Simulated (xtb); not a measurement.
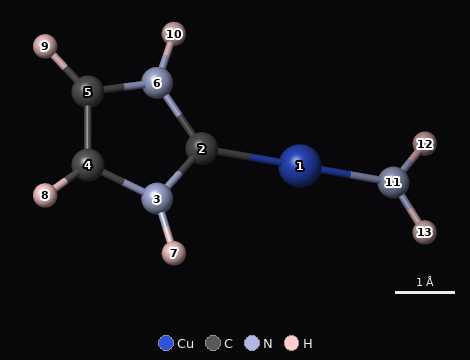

**Figure 1.** The structure (ball-and-stick view, seen at a tilt; atoms are numbered from 1 in the order of the input). Sticks mark near contacts. Bond lengths as drawn: Cu–N 1.77 Å, C–C 1.35 Å, C–Cu 1.86 Å, C–H 1.07 Å, C–N 1.36 to 1.37 Å and H–N 1.01 Å.

**Frequency calculation, with input and output: C3H6CuN3 (part 1 of 2)**

System: C3H6CuN3 (Cu(IH)(NH2)), SMILES [NH2][Cu]<-[c-]1[nH]cc[nH+]1.
Method: GFN2-xTB (xtb 6.7.1).

The geometry was optimised with GFN2-xTB.

### Input (start.xyz)
```
13

Cu     0.00836     0.00639    -1.78832
C     -0.00029    -0.00005     0.07310
N     -0.15534    -1.05969     0.91341
C     -0.10584    -0.67622     2.22851
C      0.08540     0.66076     2.23415
N      0.14695     1.05356     0.92233
H     -0.28905    -2.00387     0.59304
H     -0.20851    -1.37098     3.03535
H      0.18062     1.34974     3.04684
H      0.28358     1.99995     0.60980
N      0.01633     0.01219    -3.56018
H      0.13761     0.82304    -4.15090
H     -0.09982    -0.79482    -4.15714
```

### File xtb.inp
```
$hess
   sccacc=10
$end
```

Command:
```bash
xtb start.xyz --uhf 0 -I xtb.inp --gfn 2 --hess > run.log 2> xtb.err
```

### The program's output
```
* xtb version 6.7.1
   ID    Z sym.   atoms
    1   29 Cu     1
    2    6 C      2, 4, 5
    3    7 N      3, 6, 11
    4    1 H      7-10, 12, 13

           -------------------------------------------------
          |                Calculation Setup                |
           -------------------------------------------------

          program call               : xtb start.xyz --uhf 0 -I xtb.inp --gfn 2 --hess
          coordinate file            : start.xyz
          omp threads                :                     1

           -------------------------------------------------
          |                 G F N 2 - x T B                 |
           -------------------------------------------------

      * Hamiltonian:
        H0-scaling (s, p, d)           1.850000    2.230000    2.230000
        zeta-weighting                 0.500000
      * Dispersion:
        s8                             2.700000
        a1                             0.520000
        a2                             5.000000
        s9                             5.000000
      * Repulsion:
        kExp                           1.500000    1.000000
        rExp                           1.000000
      * Coulomb:
        alpha                          2.000000
        third order                    shell-resolved
        anisotropic                    true
        a3                             3.000000
        a5                             4.000000
        cn-shift                       1.200000
        cn-exp                         4.000000
        max-rad                        5.000000

          ...................................................
          :                      SETUP                      :
          :.................................................:
          :  # basis functions                  40          :
          :  # atomic orbitals                  39          :
          :  # shells                           21          :
          :  # electrons                        44          :
          :  max. iterations                   250          :
          :  Hamiltonian                  GFN2-xTB          :
          :  restarted?                      false          :
          :  GBSA solvation                  false          :
          :  PC potential                    false          :
          :  electronic temp.          300.0000000     K    :
          :  accuracy                    1.0000000          :
          :  -> integral cutoff          0.2500000E+02      :
          :  -> integral neglect         0.1000000E-07      :
          :  -> SCF convergence          0.1000000E-05 Eh   :
          :  -> wf. convergence          0.1000000E-03 e    :
          :  Broyden damping             0.4000000          :
          :  net charge                          0          :
          :  unpaired electrons                  0          :
          ...................................................

 iter      E             dE          RMSdq      gap      omega  full diag
   1    -22.2583929 -0.222584E+02  0.571E+00    4.04       0.0  T
   2    -22.3536263 -0.952334E-01  0.400E+00    2.11       1.0  T
   3    -22.3614478 -0.782153E-02  0.225E+00    1.24       1.0  T
   4    -22.3594510  0.199677E-02  0.133E+00    2.22       1.0  T
   5    -22.3708867 -0.114357E-01  0.570E-01    1.66       1.0  T
   6    -22.3712573 -0.370567E-03  0.429E-01    1.66       1.0  T
   7    -22.3712223  0.349322E-04  0.267E-01    1.68       1.0  T
   8    -22.3713312 -0.108864E-03  0.362E-02    1.72       1.0  T
   9    -22.3713357 -0.446738E-05  0.146E-02    1.70       1.9  T
  10    -22.3713358 -0.158141E-06  0.115E-02    1.72       2.4  T
  11    -22.3713364 -0.539252E-06  0.728E-03    1.70       3.8  T
  12    -22.3713369 -0.486495E-06  0.208E-03    1.71      13.3  T
  13    -22.3713369 -0.226048E-07  0.773E-04    1.71      35.9  T
  14    -22.3713369 -0.611923E-08  0.246E-04    1.71     112.7  T

   *** convergence criteria satisfied after 14 iterations ***

         #    Occupation            Energy/Eh            Energy/eV
      -------------------------------------------------------------
         1        2.0000           -0.7125030             -19.3882
       ...           ...                  ...                  ...
        16        2.0000           -0.3926989             -10.6859
        17        2.0000           -0.3285623              -8.9406
        18        2.0000           -0.3138252              -8.5396
        19        2.0000           -0.3000769              -8.1655
        20        2.0000           -0.2994157              -8.1475
        21        2.0000           -0.2962993              -8.0627
        22        2.0000           -0.2877065              -7.8289 (HOMO)
        23                         -0.2249217              -6.1204 (LUMO)
        24                         -0.2078596              -5.6561
        25                         -0.0426428              -1.1604
        26                          0.0033260               0.0905
        27                          0.0113291               0.3083
       ...                                ...                  ...
        39                          0.6414515              17.4548
      -------------------------------------------------------------
                  HL-Gap            0.0627848 Eh            1.7085 eV
             Fermi-level           -0.2563141 Eh           -6.9747 eV

 SCC (total)                   0 d,  0 h,  0 min,  0.028 sec
 SCC setup                      ...        0 min,  0.000 sec (  0.824%)
 Dispersion                     ...        0 min,  0.000 sec (  0.532%)
 classical contributions        ...        0 min,  0.000 sec (  0.152%)
 integral evaluation            ...        0 min,  0.004 sec ( 13.000%)
 iterations                     ...        0 min,  0.016 sec ( 55.793%)
 molecular gradient             ...        0 min,  0.008 sec ( 28.745%)
 printout                       ...        0 min,  0.000 sec (  0.850%)

         :::::::::::::::::::::::::::::::::::::::::::::::::::::
         ::                     SUMMARY                     ::
         :::::::::::::::::::::::::::::::::::::::::::::::::::::
         :: total energy             -22.114862511597 Eh    ::
         :: gradient norm              0.000036387305 Eh/a0 ::
         :: HOMO-LUMO gap              1.708462390316 eV    ::
         ::.................................................::
         :: SCC energy               -22.371352231290 Eh    ::
         :: -> isotropic ES            0.031277668171 Eh    ::
         :: -> anisotropic ES          0.002864032236 Eh    ::
         :: -> anisotropic XC         -0.003057816002 Eh    ::
         :: -> dispersion             -0.008236000074 Eh    ::
         :: repulsion energy           0.256489719693 Eh    ::
         :: add. restraining           0.000000000000 Eh    ::
         :: total charge              -0.000000000000 e     ::
         :::::::::::::::::::::::::::::::::::::::::::::::::::::

           -------------------------------------------------
          |                Numerical Hessian                |
           -------------------------------------------------
step length          :   0.00500
SCC accuracy         :  10.00000
Hessian scale factor :   1.00000
frozen atoms in %    :   0.00000    0
RMS gradient         :   0.00004
estimated CPU  time      0.02 min

writing file <hessian>.

 projected vibrational frequencies (cm⁻¹)
eigval :       -0.00    -0.00    -0.00    -0.00     0.00     0.00
eigval :       75.00    83.82   198.69   208.40   218.19   258.26
eigval :      296.40   561.66   564.40   581.58   585.99   632.00
eigval :      652.09   771.28   795.00   864.66   873.15  1062.60
eigval :     1089.20  1120.25  1183.42  1189.85  1299.42  1324.50
eigval :     1418.82  1559.50  1587.51  3185.25  3199.65  3443.73
eigval :     3464.74  3489.31  3490.58
           -------------------------------------------------
          |                Property Printout                |
           -------------------------------------------------

    * Orbital Energies and Occupations

         #    Occupation            Energy/Eh            Energy/eV
      -------------------------------------------------------------
         1        2.0000           -0.7125039             -19.3882
       ...           ...                  ...                  ...
        10        2.0000           -0.5160707             -14.0430
        11        2.0000           -0.5046651             -13.7326
        12        2.0000           -0.4724853             -12.8570
        13        2.0000           -0.4478545             -12.1867
        14        2.0000           -0.4353215             -11.8457
        15        2.0000           -0.4183632             -11.3842
        16        2.0000           -0.3926989             -10.6859
        17        2.0000           -0.3285650              -8.9407
        18        2.0000           -0.3138297              -8.5397
        19        2.0000           -0.3000810              -8.1656
        20        2.0000           -0.2994197              -8.1476
        21        2.0000           -0.2963032              -8.0628
        22        2.0000           -0.2877063              -7.8289 (HOMO)
        23                         -0.2249232              -6.1205 (LUMO)
        24                         -0.2078596              -5.6561
        25                         -0.0426455              -1.1604
        26                          0.0033248               0.0905
        27                          0.0113259               0.3082
        28                          0.0518156               1.4100
        29                          0.0832337               2.2649
        30                          0.1576428               4.2897
        31                          0.1588454               4.3224
        32                          0.1813752               4.9355
        33                          0.2073278               5.6417
       ...                                ...                  ...
        39                          0.6414516              17.4548
      -------------------------------------------------------------
                  HL-Gap            0.0627831 Eh            1.7084 eV
             Fermi-level           -0.2563147 Eh           -6.9747 eV

     #   Z          covCN         q      C6AA      α(0)
     1  29 Cu       1.695    -0.124   151.502    28.027
     2   6 C        2.858     0.017    27.616     8.613
     3   7 N        2.859    -0.063    22.446     7.037
     4   6 C        2.989    -0.005    28.135     8.701
     5   6 C        2.989    -0.005    28.135     8.701
     6   7 N        2.859    -0.063    22.446     7.037
     7   1 H        0.860     0.178     1.226     1.734
     8   1 H        0.927     0.053     2.286     2.364
     9   1 H        0.927     0.053     2.286     2.364
    10   1 H        0.860     0.178     1.226     1.734
    11   7 N        2.536    -0.417    30.892     8.254
    12   1 H        0.860     0.098     1.811     2.108
    13   1 H        0.860     0.098     1.811     2.108

 Mol. C6AA /au·bohr⁶  :       2562.204655
 Mol. C8AA /au·bohr⁸  :      84822.846947
 Mol. α(0) /au        :         88.784098

Wiberg/Mayer (AO) data.
largest (>0.10) Wiberg bond orders for each atom

 ---------------------------------------------------------------------------
     #   Z sym  total        # sym  WBO       # sym  WBO       # sym  WBO
```

Time and hardware: the xtb run behind this (13 atoms in its input) took 1.4 s on one thread of Intel Xeon at 2.5 GHz (Skylake/Cascade Lake). The host was shared, so the time is rough.
